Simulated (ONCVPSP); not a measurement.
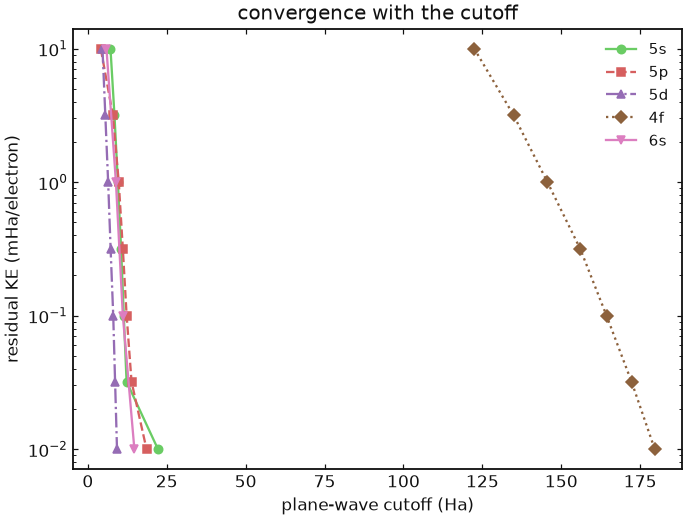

Residual kinetic energy of the pseudo-waves (the first of each channel, and further valence shells) beyond the plane-wave cutoff, as the generator prints it.

ONCVPSP 4.0.1 input (lines: element, Z, core and valence counts, functional; n l f; lmax; l rc ep ncon nbas qcut; lloc lpopt rc5 dvloc0; l nproj debl; icmod fcfact rcfact), PBEsol, scalar-relativistic:

```
  Ce 58.00    9    5  -116133      upf
    1    0    2.00
    2    0    2.00
    2    1    6.00
    3    0    2.00
    3    1    6.00
    3    2   10.00
    4    0    2.00
    4    1    6.00
    4    2   10.00
    4    3    1.00
    5    0    2.00
    5    1    6.00
    5    2    1.00
    6    0    1.00
    3
    0    2.20    0.00    4    9    5.00
    1    2.25    0.00    4    8    5.30
    2    2.90    0.00    5   10    5.10
    3    0.95    0.00    4    9   20.20
    4    5    0.85    0.00
    0    2    1.60
    1    1    2.90
    2    1    2.30
    3    2    1.00
    3    5.50    1.75
```

Which wave is the hardest at 1 mHa per electron, and which settings govern it?

Answer. 4f, with rc = 0.95 bohr and qcut = 20.2 1/bohr. The optimisation minimises, but can't always remove, the kinetic energy above qcut²/2 = 204.0 Ha, and a larger rc would as a rule soften the wave at some cost in transferability.

Which cutoffs does the potential need for its occupied states?

Answer. 146 Ha for 1 mHa and 164 Ha for 0.1 mHa per electron. The first is set by 4f.

At which cutoff does each wave reach 1 mHa per electron?

Answer. 4f: 146 Ha; 5p: 9.8 Ha; 5s: 9.5 Ha; 6s: 8.9 Ha; 5d: 6.4 Ha.

The potential isn't sound: its ghost test gives GHOST(-) flagged for s at -406.1 eV, p at -186.6 eV, d at -18.1 eV; GHOST(+) flagged for s at 126.0 eV.

Time and hardware: the ONCVPSP run behind this took 6.1 s on one thread (processor not recorded).
